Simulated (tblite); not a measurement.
C₅H₇NSi (charge +1): geometry relaxation (part 1 of 2)

- system: C₅H₇NSi, charge +1, multiplicity 2, SMILES N#C[SiH]1C[CH][CH+]C1
- method: GFN2-xTB geometry optimisation, gas phase (tblite 0.8.0)

It belongs to a series of runs on one base structure; here: electron removed.

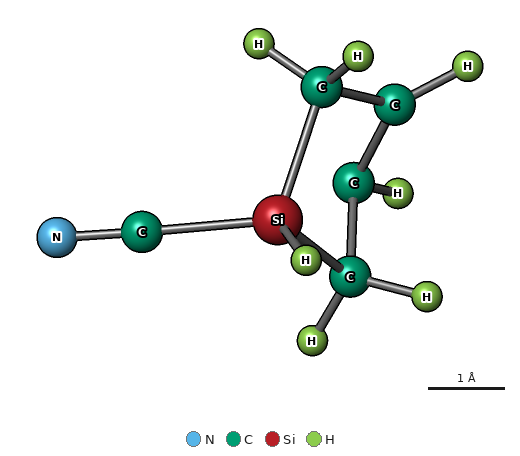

The structure as given in the input (ball-and-stick view, seen at a tilt).

The input:
```
{"job": {"kind": "relax", "xc": "GFN2-xTB", "basis": "xTB"}, "charge": 1, "multiplicity": 2}
N     -1.427100     3.093100    -0.912400
C     -1.023600     2.220200    -0.297700
Si    -0.339100     0.832700     0.676100
C     -1.140700    -0.788100     0.156600
C     -0.180800    -1.119100    -0.961700
C      1.149400    -1.027700    -0.326500
C      1.391900     0.389100     0.110700
H     -0.426200     1.086700     2.095100
H     -2.178400    -0.683100    -0.168600
H     -1.023100    -1.484500     1.040100
H     -0.383600    -2.097100    -1.427900
H      1.838300    -1.878400    -0.197000
H      1.624100     0.986000    -0.752900
H      2.118300     0.469700     0.943700
```

The first line tells a small driver script what to run in tblite; the rest is the geometry in Å.

Run on 1 CPU thread, shared host.

Run as:
```bash
OMP_NUM_THREADS=1 python <driver script> task.json out
```

What the program printed:
```
step      E/eV     max force
  0    -497.50363    5.386
  1    -498.10435    3.325
  2    -498.49450    3.191
  3    -498.46281    8.319
  4    -498.74261    1.261
  5    -498.79812    0.840
  6    -498.88590    0.729
  7    -498.93523    0.854
  8    -498.99554    0.787
  9    -499.04436    0.607
 10    -499.07828    0.484
 11    -499.10368    0.455
 12    -499.13509    0.531
 13    -499.16244    0.382
 14    -499.17786    0.291
 15    -499.18687    0.265
 16    -499.19628    0.275
 17    -499.20805    0.331
 18    -499.22132    0.275
 19    -499.23097    0.236
 20    -499.23623    0.149
 21    -499.23917    0.139
 22    -499.24207    0.160
 23    -499.24512    0.181
 24    -499.24756    0.172
 25    -499.24922    0.122
 26    -499.25064    0.103
 27    -499.25186    0.116
 28    -499.25277    0.093
 29    -499.25316    0.040
 30    -499.25334    0.035
 31    -499.25353    0.049
 32    -499.25380    0.079
 33    -499.25415    0.085
 34    -499.25449    0.051
 35    -499.25475    0.043
 36    -499.25496    0.041
 37    -499.25520    0.064
 38    -499.25549    0.059
 39    -499.25580    0.059
 40    -499.25608    0.052
 41    -499.25638    0.055
 42    -499.25675    0.071
 43    -499.25725    0.062
 44    -499.25789    0.082
 45    -499.25862    0.077
 46    -499.25930    0.079
 47    -499.25985    0.069
 48    -499.26028    0.053
 49    -499.26072    0.052
 50    -499.26123    0.071
 51    -499.26178    0.078
 52    -499.26233    0.065
 53    -499.26287    0.063
 54    -499.26342    0.059
 55    -499.26399    0.083
 56    -499.26445    0.053
 57    -499.26470    0.067
 58    -499.26488    0.043
 59    -499.26502    0.037
 60    -499.26537    0.030
 61    -499.26555    0.033
 62    -499.26579    0.034
 63    -499.26594    0.037
 64    -499.26613    0.039
 65    -499.26639    0.040
 66    -499.26682    0.052
 67    -499.26732    0.055
 68    -499.26780    0.049
 69    -499.26822    0.047
 70    -499.26868    0.061
 71    -499.26933    0.072
 72    -499.27025    0.073
 73    -499.27135    0.094
 74    -499.27232    0.086
 75    -499.27223    0.198
 76    -499.27396    0.107
 77    -499.27466    0.062
 78    -499.27533    0.058
 79    -499.27557    0.052
 80    -499.27570    0.034
 81    -499.27579    0.028
 82    -499.27586    0.031
 83    -499.27595    0.014
 84    -499.27601    0.013
 85    -499.27603    0.024
 86    -499.27604    0.011
 87    -499.27605    0.004
```

Trajectory as extended XYZ (Å, eV, eV/Å), 34 of the 88 frames kept, from step=0 to step=87:
```
14
Properties=species:S:1:pos:R:3:forces:R:3 step=0 energy=-497.50363
N    -1.4271    3.0931   -0.9124   -0.1170   0.2540  -0.1720
C    -1.0236    2.2202   -0.2977   -0.2630   0.4490  -0.3940
Si   -0.3391    0.8327    0.6761   -0.8250   1.2810   1.6250
C    -1.1407   -0.7881    0.1566   -0.0040  -0.0690  -1.1140
C    -0.1808   -1.1191   -0.9617    2.2260  -3.1550   3.7550
C     1.1494   -1.0277   -0.3265   -1.8370   1.6400  -1.6520
C     1.3919    0.3891    0.1107    0.9810  -2.5880   0.7420
H    -0.4262    1.0867    2.0951    0.0380   0.1240   0.3060
H    -2.1784   -0.6831   -0.1686    0.1140  -0.5040   0.0960
H    -1.0231   -1.4845    1.0401   -0.2980   0.5790  -1.0290
H    -0.3836   -2.0971   -1.4279   -0.0990   0.9370  -0.6940
H     1.8383   -1.8784   -0.1970   -0.2820   0.6820  -0.3850
H     1.6241    0.9860   -0.7529    0.3470   0.3240  -0.1890
H     2.1183    0.4697    0.9437    0.0180   0.0460  -0.8930
14
Properties=species:S:1:pos:R:3:forces:R:3 step=3 energy=-498.46281
N    -1.4329    3.1039   -0.9221   -2.9120   6.2830  -4.5350
C    -1.0479    2.2708   -0.3347    2.9170  -6.2580   4.6400
Si   -0.3807    0.8982    0.7530    0.0730   0.1370  -0.7670
C    -1.1355   -0.7673    0.1089   -0.2350   0.4950   0.4560
C    -0.1157   -1.3354   -0.7407   -0.7440  -0.0960  -0.5120
C     1.1466   -0.9954   -0.3959    0.2240  -0.4850   0.2120
C     1.4148    0.2996    0.1198   -0.6340   1.4980   0.1930
H    -0.4249    1.1036    2.1560   -0.0110   0.2240   0.7920
H    -2.1777   -0.7264   -0.1772   -0.0490  -0.2860  -0.4780
H    -1.0523   -1.4389    0.9688   -0.3740   0.1440   0.4110
H    -0.3870   -2.0530   -1.4855    0.0430  -0.4490  -0.2390
H     1.8068   -1.8023   -0.2441    1.2630  -0.6660  -0.4110
H     1.6371    0.9844   -0.7245   -0.0920  -0.1290   0.3930
H     2.1484    0.4577    0.8961    0.5320  -0.4120  -0.1540
14
Properties=species:S:1:pos:R:3:forces:R:3 step=5 energy=-498.79812
N    -1.4446    3.1287   -0.9419    0.1560  -0.3360   0.1680
C    -1.0398    2.2545   -0.3188   -0.3020   0.6380  -0.3130
Si   -0.3760    0.8967    0.7456    0.0760   0.1670   0.1820
C    -1.1411   -0.7582    0.1180   -0.1230   0.0480   0.0810
C    -0.1265   -1.3338   -0.7481   -0.2780  -0.0890  -0.1390
C     1.1469   -1.0041   -0.3903    0.2140  -0.2490   0.3150
C     1.4003    0.3260    0.1251   -0.3630   0.1000   0.2240
H    -0.4250    1.1082    2.1716    0.0000   0.1290   0.2420
H    -2.1790   -0.7331   -0.1884   -0.0370  -0.2090  -0.3720
H    -1.0616   -1.4349    0.9785   -0.3570   0.2160   0.3060
H    -0.3872   -2.0658   -1.4932    0.0350  -0.2180  -0.0600
H     1.8365   -1.8167   -0.2545    0.6910  -0.0160  -0.4770
H     1.6357    0.9836   -0.7175    0.0030   0.1120   0.0980
H     2.1606    0.4484    0.8917    0.2880  -0.2920  -0.2540
14
Properties=species:S:1:pos:R:3:forces:R:3 step=8 energy=-498.99554
N    -1.4541    3.1492   -0.9706   -0.0600   0.1420  -0.1510
C    -1.0617    2.2975   -0.3208    0.1090  -0.2980   0.3550
Si   -0.3805    0.9391    0.7846   -0.1360  -0.0850  -0.0080
C    -1.1609   -0.7493    0.1176    0.0530  -0.3340  -0.1430
C    -0.1325   -1.3870   -0.7085    0.1180   0.1550  -0.0390
C     1.1515   -1.0470   -0.3618    0.1610  -0.0060   0.0540
C     1.3588    0.3261    0.1572    0.3920  -0.6210  -0.1430
H    -0.4261    1.1391    2.2346   -0.0470   0.0850  -0.2250
H    -2.1821   -0.7800   -0.2603    0.1450   0.0800  -0.1500
H    -1.1383   -1.3787    1.0204   -0.2420   0.2920   0.1530
H    -0.3812   -2.0945   -1.5112    0.1050   0.1940   0.5600
H     1.9576   -1.7988   -0.3573   -0.2540   0.6440  -0.3750
H     1.6328    0.9920   -0.6808   -0.1780  -0.1770   0.1100
H     2.2159    0.3918    0.8345   -0.1640  -0.0710   0.0020
14
Properties=species:S:1:pos:R:3:forces:R:3 step=11 energy=-499.10368
N    -1.4536    3.1490   -0.9838    0.0840  -0.1870   0.1750
C    -1.0733    2.3138   -0.2996    0.0320  -0.0780   0.0300
Si   -0.3909    0.9450    0.7992    0.1400  -0.3040  -0.2320
C    -1.1673   -0.7738    0.1079   -0.0010   0.2410   0.1550
C    -0.1183   -1.3960   -0.6835   -0.0140  -0.0760   0.2260
C     1.1602   -1.0701   -0.3483   -0.0620   0.2390  -0.2920
C     1.3671    0.2763    0.1676   -0.1150   0.3880   0.2080
H    -0.4330    1.1679    2.2441   -0.0540   0.0510  -0.1960
H    -2.1664   -0.7975   -0.3225    0.1100   0.0920  -0.0930
H    -1.2125   -1.3128    1.0633   -0.1080   0.0650  -0.0150
H    -0.3671   -2.0992   -1.4630   -0.0120  -0.2020   0.0530
H     2.0090   -1.7256   -0.4638    0.0430  -0.0430  -0.2590
H     1.6085    0.9738   -0.6495   -0.1200  -0.1580  -0.0780
H     2.2369    0.3487    0.8099    0.0770  -0.0290   0.3190
14
Properties=species:S:1:pos:R:3:forces:R:3 step=13 energy=-499.16244
N    -1.4460    3.1332   -0.9763    0.1100  -0.2290   0.2850
C    -1.0734    2.3064   -0.2770   -0.0370   0.0140  -0.2320
Si   -0.3857    0.9176    0.7858    0.1270   0.0810   0.1640
C    -1.1693   -0.7728    0.1142   -0.0350   0.2210   0.0800
C    -0.1109   -1.4056   -0.6506   -0.0600  -0.1810   0.0690
C     1.1672   -1.0588   -0.3677    0.0120   0.1210  -0.0430
C     1.3702    0.2691    0.1909   -0.0870   0.2390   0.2240
H    -0.4434    1.1900    2.2217   -0.0400   0.0060  -0.1720
H    -2.1433   -0.7946   -0.3679    0.0180   0.0960  -0.0110
H    -1.2687   -1.2645    1.0876   -0.0860  -0.1090  -0.0380
H    -0.3581   -2.1163   -1.4163   -0.0770  -0.3260  -0.0980
H     2.0303   -1.6721   -0.5557    0.0780  -0.1730  -0.2310
H     1.5804    0.9459   -0.6396    0.1350   0.1680  -0.1650
H     2.2500    0.3221    0.8288   -0.0580   0.0730   0.1680
14
Properties=species:S:1:pos:R:3:forces:R:3 step=16 energy=-499.19628
N    -1.4392    3.1194   -0.9556   -0.0770   0.1640  -0.0770
C    -1.0671    2.2821   -0.2766    0.0610  -0.1910   0.0070
Si   -0.3708    0.9098    0.7882    0.0270   0.0350   0.0050
C    -1.1684   -0.7585    0.1219    0.0420  -0.1510  -0.0500
C    -0.1101   -1.4227   -0.6320    0.0190   0.0230  -0.0640
C     1.1705   -1.0424   -0.3832    0.0170  -0.1390   0.0450
C     1.3701    0.2855    0.2072    0.0740  -0.1010  -0.2450
H    -0.4534    1.2013    2.1984   -0.0500   0.0810   0.2370
H    -2.1307   -0.7773   -0.3840   -0.0110   0.1160   0.0160
H    -1.2997   -1.2570    1.0899   -0.0740  -0.0660  -0.0630
H    -0.3607   -2.1518   -1.3948    0.0060  -0.0600   0.1830
H     2.0318   -1.6595   -0.6150   -0.1040   0.0840  -0.1050
H     1.5832    0.9468   -0.6464    0.1940   0.1070   0.1170
H     2.2439    0.3238    0.8598   -0.1240   0.0990  -0.0050
14
Properties=species:S:1:pos:R:3:forces:R:3 step=18 energy=-499.22132
N    -1.4366    3.1144   -0.9363   -0.0680   0.1000  -0.1030
C    -1.0613    2.2533   -0.2892   -0.0090   0.0220  -0.0020
Si   -0.3539    0.9136    0.7999   -0.0300  -0.2420  -0.1140
C    -1.1648   -0.7590    0.1231   -0.0220  -0.1400   0.0270
C    -0.1076   -1.4381   -0.6231    0.0050   0.1070   0.0030
C     1.1720   -1.0433   -0.3893    0.0420  -0.1050  -0.1240
C     1.3753    0.2918    0.1990    0.0000  -0.0840  -0.2030
H    -0.4670    1.2184    2.2036   -0.0380   0.0820   0.2580
H    -2.1229   -0.7503   -0.3949    0.0430   0.0770  -0.0030
H    -1.3336   -1.2624    1.0844   -0.0050   0.0000  -0.0920
H    -0.3645   -2.1944   -1.3636    0.0620   0.0910   0.2520
H     2.0274   -1.6480   -0.6765   -0.0950   0.1350   0.0230
H     1.6123    0.9661   -0.6428    0.1520  -0.0340   0.1760
H     2.2244    0.3374    0.8834   -0.0370  -0.0110  -0.0980
14
Properties=species:S:1:pos:R:3:forces:R:3 step=21 energy=-499.23917
N    -1.4373    3.1116   -0.9281   -0.0050  -0.0500  -0.0170
C    -1.0611    2.2390   -0.2955   -0.0160   0.0480   0.0260
Si   -0.3469    0.8992    0.8078   -0.0800   0.0040   0.0410
C    -1.1660   -0.7670    0.1264   -0.0140   0.0770   0.0410
C    -0.1028   -1.4484   -0.6044   -0.0060   0.0200   0.0330
C     1.1767   -1.0473   -0.4062   -0.0260   0.1110  -0.0720
C     1.3777    0.2850    0.1892   -0.0530   0.0550   0.0520
H    -0.4815    1.2423    2.2183    0.0090  -0.0240  -0.0870
H    -2.1083   -0.7275   -0.4179    0.0240   0.0070  -0.0190
H    -1.3762   -1.2548    1.0821    0.0030  -0.0920  -0.0040
H    -0.3606   -2.2251   -1.3123   -0.0050  -0.0430   0.0380
H     2.0298   -1.6161   -0.7470    0.0130  -0.0180   0.0360
H     1.6430    0.9742   -0.6241    0.1230   0.0180   0.0080
H     2.2129    0.3343    0.8896    0.0320  -0.1120  -0.0750
14
Properties=species:S:1:pos:R:3:forces:R:3 step=24 energy=-499.24756
N    -1.4409    3.1059   -0.9304    0.0030  -0.0350  -0.0150
C    -1.0624    2.2377   -0.2938   -0.0210  -0.0100   0.0450
Si   -0.3560    0.8901    0.8123    0.0480   0.1600  -0.0410
C    -1.1679   -0.7610    0.1350    0.0210  -0.0210  -0.0240
C    -0.1041   -1.4458   -0.5960   -0.0030  -0.0250  -0.0270
C     1.1747   -1.0315   -0.4264   -0.0670   0.0460   0.0780
C     1.3714    0.2933    0.1844    0.0820   0.0380  -0.0270
H    -0.4864    1.2478    2.2161    0.0100  -0.0190  -0.0250
H    -2.0995   -0.7129   -0.4249   -0.0400  -0.0210  -0.0050
H    -1.3876   -1.2740    1.0749   -0.0370  -0.0600   0.0180
H    -0.3598   -2.2421   -1.2806   -0.0380  -0.0470  -0.0110
H     2.0253   -1.6075   -0.7610    0.0180   0.0210  -0.0060
H     1.6823    0.9825   -0.6123   -0.0060   0.0770  -0.0070
H     2.2103    0.3170    0.8806    0.0300  -0.1030   0.0460
14
Properties=species:S:1:pos:R:3:forces:R:3 step=26 energy=-499.25064
N    -1.4420    3.1022   -0.9318   -0.0240   0.0190  -0.0530
C    -1.0642    2.2368   -0.2918   -0.0320   0.0200   0.0130
Si   -0.3550    0.8974    0.8120    0.0860  -0.0290  -0.0490
C    -1.1681   -0.7600    0.1370   -0.0140  -0.0430   0.0010
C    -0.1054   -1.4463   -0.5960   -0.0060   0.0060   0.0000
C     1.1718   -1.0254   -0.4283    0.0140  -0.0350  -0.0020
C     1.3739    0.2997    0.1814    0.0470  -0.0090  -0.0280
H    -0.4872    1.2480    2.2145    0.0100   0.0010   0.0300
H    -2.0993   -0.7096   -0.4263   -0.0080  -0.0220   0.0210
H    -1.3926   -1.2846    1.0726   -0.0130   0.0200  -0.0350
H    -0.3624   -2.2514   -1.2729   -0.0110   0.0130   0.0190
H     2.0236   -1.6046   -0.7637   -0.0440   0.0750   0.0240
H     1.6953    0.9914   -0.6096   -0.0230   0.0530   0.0120
H     2.2109    0.3060    0.8808    0.0190  -0.0680   0.0480
14
Properties=species:S:1:pos:R:3:forces:R:3 step=29 energy=-499.25316
N    -1.4454    3.0988   -0.9392   -0.0190  -0.0080  -0.0090
C    -1.0705    2.2407   -0.2872   -0.0080   0.0070  -0.0300
Si   -0.3484    0.8995    0.8094    0.0050  -0.0370   0.0150
C    -1.1700   -0.7620    0.1388    0.0070   0.0290   0.0010
C    -0.1056   -1.4484   -0.5907   -0.0040   0.0080  -0.0050
C     1.1698   -1.0212   -0.4325   -0.0010   0.0000  -0.0220
C     1.3803    0.3013    0.1794   -0.0050  -0.0100   0.0120
H    -0.4871    1.2504    2.2137    0.0230  -0.0100  -0.0120
H    -2.0975   -0.7104   -0.4314    0.0010  -0.0120   0.0230
H    -1.4053   -1.2866    1.0706    0.0010   0.0310  -0.0040
H    -0.3644   -2.2595   -1.2590    0.0010   0.0050  -0.0040
H     2.0233   -1.5888   -0.7744    0.0080  -0.0150  -0.0080
H     1.7043    1.0022   -0.6026    0.0060   0.0170   0.0300
H     2.2158    0.2835    0.8828   -0.0140  -0.0050   0.0130
14
Properties=species:S:1:pos:R:3:forces:R:3 step=32 energy=-499.25380
N    -1.4493    3.0969   -0.9421   -0.0120  -0.0200   0.0010
C    -1.0722    2.2403   -0.2896    0.0170  -0.0390   0.0090
Si   -0.3467    0.8961    0.8094   -0.0280   0.0680  -0.0300
C    -1.1691   -0.7590    0.1392    0.0030  -0.0120  -0.0110
C    -0.1060   -1.4477   -0.5905    0.0090   0.0020  -0.0130
C     1.1698   -1.0200   -0.4368    0.0050   0.0110   0.0010
C     1.3812    0.3004    0.1801   -0.0010   0.0000   0.0020
H    -0.4837    1.2498    2.2123    0.0200  -0.0040   0.0050
H    -2.0972   -0.7115   -0.4293   -0.0150   0.0070  -0.0030
H    -1.4081   -1.2827    1.0697    0.0090   0.0080   0.0220
H    -0.3649   -2.2608   -1.2558   -0.0070   0.0010  -0.0090
H     2.0235   -1.5873   -0.7788   -0.0010  -0.0150  -0.0140
H     1.7076    1.0070   -0.5960    0.0100   0.0000   0.0300
H     2.2144    0.2780    0.8860   -0.0080  -0.0070   0.0090
14
Properties=species:S:1:pos:R:3:forces:R:3 step=34 energy=-499.25449
N    -1.4558    3.0925   -0.9460   -0.0130  -0.0120  -0.0080
C    -1.0735    2.2379   -0.2938    0.0090  -0.0250   0.0130
Si   -0.3464    0.8982    0.8071   -0.0080   0.0430  -0.0270
C    -1.1679   -0.7558    0.1387   -0.0180  -0.0450  -0.0090
C    -0.1066   -1.4454   -0.5936    0.0100  -0.0010   0.0000
C     1.1699   -1.0182   -0.4412    0.0060   0.0050   0.0050
C     1.3821    0.2997    0.1810   -0.0040   0.0040   0.0040
H    -0.4762    1.2471    2.2111    0.0120   0.0100   0.0170
H    -2.0995   -0.7132   -0.4243   -0.0120   0.0220  -0.0280
H    -1.4077   -1.2781    1.0700    0.0320   0.0000   0.0260
H    -0.3666   -2.2611   -1.2557   -0.0060   0.0150  -0.0070
H     2.0230   -1.5895   -0.7808   -0.0210   0.0110  -0.0090
H     1.7127    1.0146   -0.5855    0.0160  -0.0190   0.0110
H     2.2117    0.2710    0.8908   -0.0020  -0.0080   0.0100
14
Properties=species:S:1:pos:R:3:forces:R:3 step=37 energy=-499.25520
N    -1.4635    3.0860   -0.9510   -0.0110  -0.0070  -0.0120
C    -1.0752    2.2353   -0.2972   -0.0220   0.0240  -0.0220
Si   -0.3466    0.9027    0.8039    0.0210  -0.0480   0.0360
C    -1.1690   -0.7571    0.1374   -0.0060   0.0150   0.0100
C    -0.1064   -1.4435   -0.5957   -0.0200  -0.0030   0.0070
C     1.1698   -1.0157   -0.4447   -0.0180  -0.0050   0.0140
C     1.3825    0.2991    0.1831    0.0000   0.0020   0.0130
H    -0.4677    1.2460    2.2112    0.0020   0.0130  -0.0060
H    -2.1023   -0.7126   -0.4237    0.0120   0.0030  -0.0110
H    -1.4036   -1.2734    1.0737    0.0290  -0.0040   0.0050
H    -0.3686   -2.2595   -1.2562    0.0030   0.0120  -0.0220
H     2.0209   -1.5892   -0.7849   -0.0060   0.0170  -0.0120
H     1.7200    1.0191   -0.5742    0.0230  -0.0150  -0.0170
H     2.2091    0.2622    0.8963   -0.0070  -0.0040   0.0180
14
Properties=species:S:1:pos:R:3:forces:R:3 step=40 energy=-499.25608
N    -1.4761    3.0766   -0.9596    0.0010  -0.0200  -0.0010
C    -1.0792    2.2317   -0.3034   -0.0120  -0.0070   0.0060
Si   -0.3443    0.9026    0.8034   -0.0090   0.0210   0.0000
C    -1.1711   -0.7571    0.1373    0.0220   0.0440   0.0170
C    -0.1087   -1.4418   -0.5964   -0.0170   0.0130  -0.0130
C     1.1670   -1.0129   -0.4475    0.0020  -0.0150   0.0170
C     1.3832    0.2985    0.1878    0.0060  -0.0110  -0.0040
H    -0.4566    1.2479    2.2107   -0.0140   0.0170  -0.0030
H    -2.1039   -0.7099   -0.4251    0.0130  -0.0190   0.0370
H    -1.3933   -1.2677    1.0795   -0.0180  -0.0140  -0.0180
H    -0.3709   -2.2549   -1.2606    0.0020   0.0110  -0.0210
H     2.0158   -1.5850   -0.7941    0.0140   0.0130  -0.0150
H     1.7339    1.0203   -0.5621    0.0190  -0.0260  -0.0110
H     2.2035    0.2512    0.9081   -0.0080  -0.0050   0.0110
14
Properties=species:S:1:pos:R:3:forces:R:3 step=42 energy=-499.25675
N    -1.4854    3.0686   -0.9663    0.0000  -0.0140  -0.0050
C    -1.0834    2.2283   -0.3077    0.0020  -0.0300   0.0300
Si   -0.3425    0.9036    0.8036   -0.0060   0.0640  -0.0310
C    -1.1705   -0.7529    0.1388    0.0140  -0.0190   0.0020
C    -0.1120   -1.4391   -0.5985    0.0240   0.0180  -0.0160
C     1.1646   -1.0126   -0.4477    0.0320  -0.0040  -0.0090
C     1.3844    0.2972    0.1909   -0.0060  -0.0090  -0.0040
H    -0.4498    1.2506    2.2099   -0.0230   0.0230   0.0120
H    -2.1040   -0.7099   -0.4216   -0.0120  -0.0030   0.0430
H    -1.3861   -1.2652    1.0816   -0.0330  -0.0120  -0.0170
H    -0.3725   -2.2498   -1.2673   -0.0090   0.0290   0.0000
H     2.0129   -1.5817   -0.8007    0.0080   0.0070  -0.0070
H     1.7453    1.0185   -0.5555    0.0120  -0.0430   0.0060
H     2.1984    0.2437    0.9183   -0.0020  -0.0070  -0.0030
```

The GFN2-xTB geometry optimisation behind this (14 atoms in its input) took 0.58 s on one thread of Arm Neoverse V1, with a peak memory of 0.18 GiB. The machine was shared, so the time is rough.
